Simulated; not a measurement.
# Br: strong compression

How does Br (hcp type) answer strong compression, and how long do frozen cores keep up with all electrons? Methods of the runs shown: LAPW, crystal datasets and norm-conserving. Companion runs by PAW are cited. Its runs: the reference run (LAPW); volume scaled by 1 (crystal datasets and norm-conserving); volume scaled by 0.92 (LAPW and crystal datasets); volume scaled by 0.84 (LAPW and crystal datasets); volume scaled by 0.76 (LAPW); volume scaled by 0.68 (LAPW and norm-conserving); volume scaled by 0.6 (LAPW); volume scaled by 0.52 (LAPW); volume scaled by 0.45 (LAPW, crystal datasets and norm-conserving).

Computed with an electronic-structure code (DFT PBE, with the methods named in each step, unless a step's input says otherwise).

### Step 1. The system as given

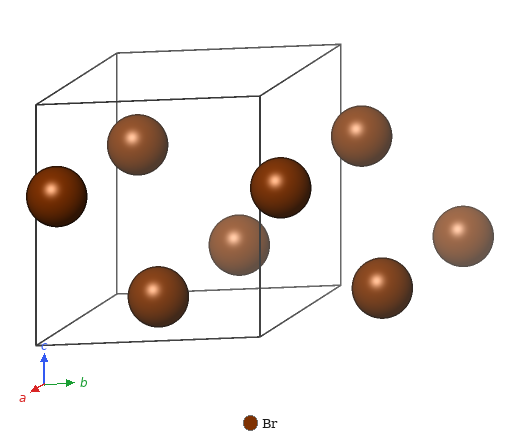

The starting structure, seen slightly off an axis (bromine brown). 2×2×1 cells are drawn.

As a file:

```cif
data_structure
_symmetry_space_group_name_H-M 'P 1'
_symmetry_Int_Tables_number 1
_cell_length_a 3.9264
_cell_length_b 3.9264
_cell_length_c 4.2999
_cell_angle_alpha 90.000
_cell_angle_beta 90.000
_cell_angle_gamma 120.000
_cell_volume 57.41
loop_
_atom_site_label
_atom_site_type_symbol
_atom_site_fract_x
_atom_site_fract_y
_atom_site_fract_z
_atom_site_occupancy
Br1 Br 0.33333 0.66667 0.25000 1
Br2 Br 0.66667 0.33333 0.75000 1
```

Whether this phase is the stable one at these pressures isn't tested.

Atoms are numbered in the order of the input: Br1, Br2.

### Step 2. The reference volume, LAPW

input.yaml reads:

```yaml
crystal:
  lattice:
    - [3.9264464971, 0.0, 0.0]
    - [-1.9632232486, 3.4004024131, 0.0]
    - [0.0, 0.0, 4.2999388874]
  atoms:
    - { symbol: Br, position: [0.3333333333, 0.6666666667, 0.25] }
    - { symbol: Br, position: [0.6666666667, 0.3333333333, 0.75] }
kpoints:
  mp_grid: { grid: [14, 14, 8] }
  band_path:
    path:
      - [0.0, 0.0, 0.0]
      - [0.5, 0.0, 0.0]
      - [0.3333333333, 0.3333333333, 0.0]
      - [0.0, 0.0, 0.0]
      - [0.0, 0.0, 0.5]
      - [0.5, 0.0, 0.5]
      - [0.3333333333, 0.3333333333, 0.5]
      - [0.0, 0.0, 0.5]
      - [0.5, 0.0, 0.5]
    npoints: 14
scf:
  occupations: { method: fermi_dirac, width: 0.05 }
hamiltonian:
  xc: pbe
  pseudopotentials: { kind: all_electron, lapw: { basis_error: 0.001 } }
output:
  forces: true
  stress: true
  eigenvalues: true
  populations: true
  dos: { projected: true, de: 0.2, e_range: [-14, 8] }
```

The run is started by

```sh
dft run input.yaml --threads 1 --pin off --max-ram 2048MiB --backend cpu --events-out ev --progress --plain --runs-dir out
```

The log of the run:

```text
Br: projections on atomic orbitals take those of the free atom 1s2 2s2 2p6 3s2 3p6 3d10 4s2 4p5, of charge +0.00 (hamiltonian.pseudopotentials.projection_atoms)
LAPW: plane waves up to 6.148 Å⁻¹, error target 1.0e-3 eV per atom; small_component_spin mean_spin; Br in spheres of 1.562 Å, 25 of its electrons in bands, Dirac shells []
Engine: dft
Pseudopotentials: kind: all_electron
Pseudopotential: Br, LAPW, valence charge 25, Koelling and Harmon's equation, gaussian nucleus
Functional definition: PBE
  parameter kappa = 0.804
  parameter beta = 0.06672455060314922
  exchange = pbe_x(kappa = kappa, mu = beta*pi^2/3)
  correlation = pbe_c(beta = beta)
Crystal: 2 atoms, lattice volume = 57.411 Å³
Basis set: ecut = 144.02857244675056 eV, 225 PW (Γ), exchange–correlation at level 2
Bands: 30, of which v1, the nominal top of the filled ones, is band 25 counted from 1 (24 counted from 0)
Symmetry: 24 space group operations
Space group: P63/mmc (ITA 194), of the structure as read, at distance tolerance 3.9e-5 Å
k-points: 120 of 1568
Non-local potential: Br, projectors of the file, none
Initial density: superposition of atomic densities (chi_scale 0.1, normalization cell)
Initial wavefunctions: plane waves of lowest kinetic energy (no species holds an atomic orbital)
Functional: x = pbe(κ = 0.804, μ = 0.2195149727645171), c = pbe(β = 0.06672455060314922)
iter 1 solved again at ethr=2.93e-5 eV; its pass at ethr=1.00e-1 eV (dr2=1.46e-2 eV) is discarded
SCF iter   1: F=—  HF=-141849.320941 eV  |F-HF|=—  |Δ(HF+E_count)|=         —  Δρ=5.82e-3  dr2=1.46e-2  ethr=2.93e-5  ⟨swp⟩=3.3  Hψ=22867  notcnv=0
preconditioner: auto → LDOS  [metal: Δε(μ)=0.009 eV  Ē_g=13.208 eV  σ=0.050 eV  W_gap=0.04  n_scr=20 (ndim 8)  ℏωp=18.3 eV  f_vac=0.189  D(μ)=2.98/eV (n_scr^D=22)  β→1.0]
SCF iter   2: F=—  HF=-141849.308636 eV  |F-HF|=—  |Δ(HF+E_count)|=   1.23e-2  Δρ=2.83e-3  dr2=4.32e-3  ethr=2.92e-5  ⟨swp⟩=3.0  Hψ=11692  notcnv=0
iter 3 solved again at ethr=4.84e-8 eV; its pass at ethr=8.64e-6 eV (dr2=2.42e-5 eV) is discarded
SCF iter   3: F=—  HF=-141849.303345 eV  |F-HF|=—  |Δ(HF+E_count)|=   5.29e-3  Δρ=2.84e-4  dr2=2.42e-5  ethr=4.84e-8  ⟨swp⟩=2.7  Hψ=18318  notcnv=0
SCF iter   4: F=—  HF=-141849.303762 eV  |F-HF|=—  |Δ(HF+E_count)|=         —  Δρ=3.20e-5  dr2=3.11e-7  ethr=4.84e-8  ⟨swp⟩=3.0  Hψ=11373  notcnv=0
the basis was enlarged: its passes take 119.0 KiB over the memory plan, 1 of 1 planned eigensolver slots
SCF iter   5: F=—  HF=-141849.303736 eV  |F-HF|=—  |Δ(HF+E_count)|=   2.63e-5  Δρ=2.11e-5  dr2=1.27e-7  ethr=6.22e-10  ⟨swp⟩=3.0  Hψ=11236  notcnv=0
SCF iter   6: F=—  HF=-141849.303751 eV  |F-HF|=—  |Δ(HF+E_count)|=   1.54e-5  Δρ=2.27e-5  dr2=2.52e-7  ethr=2.54e-10  ⟨swp⟩=3.2  Hψ=11512  notcnv=0  recentre
SCF iter   7: F=—  HF=-141849.303732 eV  |F-HF|=—  |Δ(HF+E_count)|=   1.95e-5  Δρ=8.13e-6  dr2=1.92e-8  ethr=2.54e-10  ⟨swp⟩=3.0  Hψ=11462  notcnv=0
SCF iter   8: F=-141849.303731 eV  HF=-141849.303731 eV  |F-HF|=5.76e-9  |Δ(HF+E_count)|=   2.82e-7  Δρ=2.02e-6  dr2=1.22e-9  ethr=3.85e-11  ⟨swp⟩=3.0  Hψ=11441  notcnv=0
SCF 1 converged in 8 iterations: F = -141849.303731 eV  dr2 = 1.22e-9
NSCF: frozen V_eff on 113 k-points
SCF converged after 8 iterations
Free energy (F): -141849.303731 eV
Harris-Foulkes:  -141849.303731 eV  (|F-HF|=5.76e-9)
Internal energy: -141849.278788 eV  (E = F + TS)
E sigma→0 (E₀):  -141849.291260 eV
Entropy (-TS):   -0.024943 eV (-12.471 meV/atom)
Fermi energy:    5.616510 eV
--- Per-component energies (eV) ---
  E_band       = -3947.997512
  E_kinetic    = 145413.573461
  E_xc         = -5019.596787
  E_electrostatic = -282243.255463  (all electrons and nuclei)
  E_smearing   = -0.024943  (= −TS)
  E_closure    = 0.000000  (closes the sum)
  E_atoms      = -141847.055838  (free atoms, spherical and without spin; not in F)
  Σ components = -141849.303731   (vs F -141849.303731, Δ=0.00e0)
  Basis errors (estimates in eV, not in F): energy 4.1e-4 per atom: plane waves 3.7e-4 (2.0e-4 summed), levels above the bands 5.7e-86, relativity 3.1e-8, radial functions 3.6e-5, core shells 8.0e-10; eigenvalues (radial functions only) 1.3e-5; not estimated: angular momenta, meshes, grids; target (lapw.basis_error) 1.0e-3; muffin-tin radii Br 1.562 Å
--- Forces (eV/Å), atoms counted from 1 ---
  atom   1  Br     0.00000000     0.00000000     0.00000000
  atom   2  Br    -0.00000000    -0.00000000     0.00000000
  max |Σ_I F_I| component: 2.31e-18 eV/Å
--- Stress (GPa, compression-positive) ---
        0.027143       0.000000       0.000000
       -0.000000       0.027143       0.000000
        0.000000       0.000000       0.012699
  P = ⅓ Tr σ = 0.0223 GPa (0.223 kbar)
--- Band table (eV; the first three rows and the last of 120) ---
  k-point 0: bands = ["-226.3532", "-226.3532", "-161.8459", "-161.8459", "-161.7292", "-161.7292", "-161.7292", "-161.7292", "-55.1146", "-55.1138", "-55.0857", "-55.0857", "-55.0833", "-55.0833", "-54.9993", "-54.9993", "-54.9991", "-54.9991", "-9.8661", "-7.4898", "1.6915", "3.5940", "3.5940", "5.4311", "5.4311", "6.5189", "11.9262", "12.3454", "16.1444", "16.1444"]
  k-point 1: bands = ["-226.3532", "-226.3532", "-161.8459", "-161.8459", "-161.7292", "-161.7292", "-161.7292", "-161.7292", "-55.1146", "-55.1138", "-55.0856", "-55.0856", "-55.0834", "-55.0834", "-54.9993", "-54.9993", "-54.9991", "-54.9991", "-9.7939", "-7.6073", "1.8293", "3.6608", "3.6608", "5.3636", "5.3636", "6.1941", "12.1999", "12.6509", "15.6296", "15.6296"]
  k-point 2: bands = ["-226.3532", "-226.3532", "-161.8459", "-161.8459", "-161.7292", "-161.7292", "-161.7292", "-161.7292", "-55.1145", "-55.1139", "-55.0854", "-55.0854", "-55.0836", "-55.0836", "-54.9993", "-54.9993", "-54.9992", "-54.9992", "-9.5827", "-7.9247", "2.2237", "3.8537", "3.8537", "5.1666", "5.1666", "5.4208", "12.9605", "13.3531", "15.0926", "15.0926"]
  k-point 119: bands = ["-226.3532", "-226.3532", "-161.8459", "-161.8459", "-161.7292", "-161.7292", "-161.7292", "-161.7292", "-55.1141", "-55.1141", "-55.0845", "-55.0845", "-55.0845", "-55.0845", "-54.9992", "-54.9992", "-54.9992", "-54.9992", "-8.4647", "-8.4647", "1.2921", "1.2921", "3.1397", "3.1397", "6.4134", "6.4134", "15.4031", "15.4031", "16.9793", "16.9793"]
--- Löwdin populations: 2 sites ---
  site symbol       q [e]
     0     Br     34.9818
     1     Br     34.9818
  spilling = 0.000520 (of n_electrons = 70.000000)
```

Wall time 30 s (1 thread of Arm Neoverse V1, shared host); peak memory 0.37 GiB.

Read from it: pressure 0.02 GPa; no gap.

Levels at the path's labelled points, in eV from the Fermi level:

```csv
point,band 22,band 23,band 24,band 25,band 26,band 27,band 28
Γ,-2.02,-2.02,-0.19,-0.19,0.90,6.31,6.73
M,-2.90,-2.55,-1.52,-1.12,0.29,6.34,9.95
K,-2.05,-2.05,-1.85,-1.85,-0.09,8.28,8.63
Γ,-2.02,-2.02,-0.19,-0.19,0.90,6.31,6.73
A,-2.01,-1.11,-1.11,-1.11,-1.11,8.86,8.86
L,-4.43,-1.58,-1.58,0.12,0.12,8.31,8.31
H,-4.32,-2.51,-2.51,0.82,0.82,9.95,9.95
A,-2.01,-1.11,-1.11,-1.11,-1.11,8.86,8.86
L,-4.43,-1.58,-1.58,0.12,0.12,8.31,8.31
```

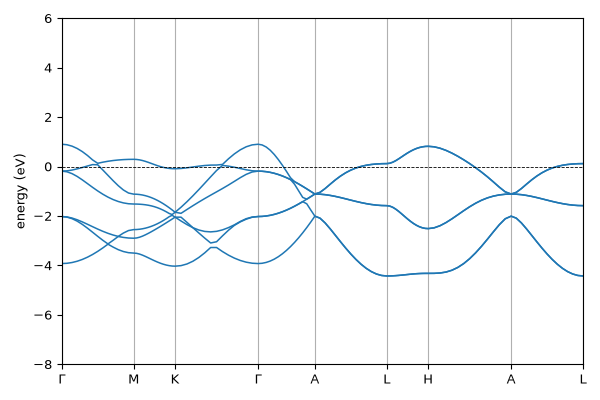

Bands along the path, counted from its Fermi level.

States per cell in windows of 1 eV (zero at the Fermi level; grid of 0.20 eV, so sharp peaks spill over the borders):

```csv
from,to,total,Br 4p
-10,-9,0.00,0.00
-9,-8,0.00,0.00
-8,-7,0.00,0.00
-7,-6,0.00,0.00
-6,-5,0.00,0.00
-5,-4,0.73,0.72
-4,-3,2.26,2.23
-3,-2,2.35,2.31
-2,-1,2.25,2.22
-1,0,2.14,2.12
0,1,2.27,2.26
1,2,0.00,0.00
2,3,0.00,0.00
3,4,0.00,0.00
4,5,0.00,0.00
```

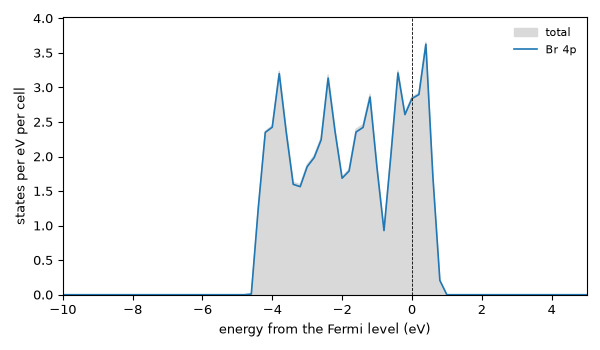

Density of states, total and projected.

### Step 3. Volume scaled by 1, crystal datasets

input.yaml reads:

```yaml
crystal:
  lattice:
    - [3.9264464971, 0.0, 0.0]
    - [-1.9632232486, 3.4004024131, 0.0]
    - [0.0, 0.0, 4.2999388874]
  atoms:
    - { symbol: Br, position: [0.3333333333, 0.6666666667, 0.25] }
    - { symbol: Br, position: [0.6666666667, 0.3333333333, 0.75] }
kpoints:
  mp_grid: { grid: [14, 14, 8] }
scf:
  occupations: { method: fermi_dirac, width: 0.05 }
hamiltonian:
  xc: pbe
  pseudopotentials: { kind: all_electron, datasets: crystal }
output:
  forces: true
  stress: true
  eigenvalues: true
```

The run is started by

```sh
dft run input.yaml --threads 1 --pin off --max-ram 2048MiB --backend cpu --events-out ev --progress --plain --runs-dir out
```

The log of the run (excerpt; [...] marks lines left out):

```text
[...]
[... 1 set-up line as earlier in the session ...]
Pseudopotential: Br, paw, valence charge 7, recommended cutoff 180 eV (normal), Koelling and Harmon's equation, gaussian nucleus
[... 1 set-up line as earlier in the session ...]
[...]
Crystal: 2 atoms, lattice volume = 57.411 Å³
Basis set: ecut = 180 eV, 327 PW (Γ), exchange–correlation on 36×36×40 points (8 copies of the dense FFT grid, shifted against one another)
[...]
  atom   1  Br     0.00000000     0.00000000     0.00000000
  atom   2  Br    -0.00000000    -0.00000000     0.00000000
[...]
--- Stress (GPa, compression-positive) ---
        0.023935      -0.000000       0.000000
        0.000000       0.023935       0.000000
        0.000000       0.000000       0.011694
  P = ⅓ Tr σ = 0.0199 GPa (0.199 kbar)
--- Band table (eV; the first three rows and the last of 120) ---
  k-point 0: bands = ["-9.8660", "-7.4897", "1.6917", "3.5940", "3.5940", "5.4311", "5.4311", "6.5192", "11.9260"]
[...]
```

Run time: 6.5 s. Hardware: 1 thread of Arm Neoverse V1, shared host; peak memory 0.33 GiB.

Read from it: pressure 0.02 GPa; no gap.

### Step 4. Volume scaled by 1, norm-conserving

Changes to input.yaml since step 3:

```diff
@@ -14,3 +14,3 @@
   xc: pbe
-  pseudopotentials: { kind: all_electron, datasets: crystal }
+  pseudopotentials: { kind: nc }
 output:
```

The run is started by

```sh
dft run input.yaml --threads 1 --pin off --max-ram 2048MiB --backend cpu --events-out ev --progress --plain --runs-dir out
```

The log of the run (excerpt; [...] marks lines left out):

```text
[...]
Pseudopotentials: kind: nc
Pseudopotential: Br, nc, valence charge 7, recommended cutoff 625.861884 eV (normal), Br.nc.paw
[... 1 set-up line as earlier in the session ...]
[...]
Crystal: 2 atoms, lattice volume = 57.411 Å³
Basis set: ecut = 625.861884 eV, 2009 PW (Γ), exchange–correlation on 72×72×72 points (8 copies of the dense FFT grid, shifted against one another)
[...]
  atom   2  Br     0.00000000     0.00000000     0.00000000
[...]
--- Stress (GPa, compression-positive) ---
        0.035774       0.000000       0.000000
       -0.000000       0.035774       0.000000
        0.000000       0.000000      -0.012940
  P = ⅓ Tr σ = 0.0195 GPa (0.195 kbar)
--- Band table (eV; the first three rows and the last of 120) ---
  k-point 0: bands = ["-12.0640", "-9.6878", "-0.5101", "1.3986", "1.3986", "3.2359", "3.2359", "4.3144", "9.7277", "10.1464", "13.9489"]
[...]
```

Run time: 7.6 s. Hardware: 1 thread of Arm Neoverse V1, shared host; peak memory 0.33 GiB.

Result: pressure 0.02 GPa; no gap.

### Step 5. Volume scaled by 0.92, LAPW

input.yaml reads:

```yaml
crystal:
  lattice:
    - [3.7619665892, 1.0e-10, 0.0]
    - [-1.8809832946, 3.2579586344, 0.0]
    - [0.0, 0.0, 4.309427813]
  atoms:
    - { symbol: Br, position: [0.3333333333, 0.6666666667, 0.25] }
    - { symbol: Br, position: [0.6666666667, 0.3333333333, 0.75] }
kpoints:
  mp_grid: { grid: [14, 14, 8] }
  band_path:
    path:
      - [0.0, 0.0, 0.0]
      - [0.5, 0.0, 0.0]
      - [0.3333333333, 0.3333333333, 0.0]
      - [0.0, 0.0, 0.0]
      - [0.0, 0.0, 0.5]
      - [0.5, 0.0, 0.5]
      - [0.3333333333, 0.3333333333, 0.5]
      - [0.0, 0.0, 0.5]
      - [0.5, 0.0, 0.5]
    npoints: 8
scf:
  occupations: { method: fermi_dirac, width: 0.05 }
hamiltonian:
  xc: pbe
  pseudopotentials: { kind: all_electron, lapw: { basis_error: 0.001 } }
output:
  forces: true
  stress: true
  eigenvalues: true
  populations: true
  dos: { projected: true, de: 0.2, e_range: [-14, 8] }
```

The run is started by

```sh
dft run input.yaml --threads 1 --pin off --max-ram 2048MiB --backend cpu --events-out ev --progress --plain --runs-dir out
```

The log of the run (excerpt; [...] marks lines left out):

```text
Br: projections on atomic orbitals take those of the free atom 1s2 2s2 2p6 3s2 3p6 3d10 4s2 4p5, of charge +0.00 (hamiltonian.pseudopotentials.projection_atoms)
LAPW: plane waves up to 6.313 Å⁻¹, error target 1.0e-3 eV per atom; small_component_spin mean_spin; Br in spheres of 1.530 Å, 25 of its electrons in bands, Dirac shells []
[...]
[... 1 set-up line as earlier in the session ...]
[...]
  atom   2  Br    -0.00000000     0.00000000     0.00000000
[...]
--- Stress (GPa, compression-positive) ---
        2.284733      -0.000000       0.000000
       -0.000000       2.284733       0.000000
        0.000000       0.000000       2.289204
  P = ⅓ Tr σ = 2.2862 GPa (22.862 kbar)
--- Band table (eV; the first three rows and the last of 120) ---
[...]
--- Löwdin populations: 2 sites ---
  site symbol       q [e]
     0     Br     34.9772
     1     Br     34.9772
  spilling = 0.000652 (of n_electrons = 70.000000)
```

Run time: 30 s. Hardware: 1 thread of Arm Neoverse V1, shared host; peak memory 0.39 GiB.

In short: pressure 2.29 GPa; no gap.

(Part 1 of 3 ends here.)
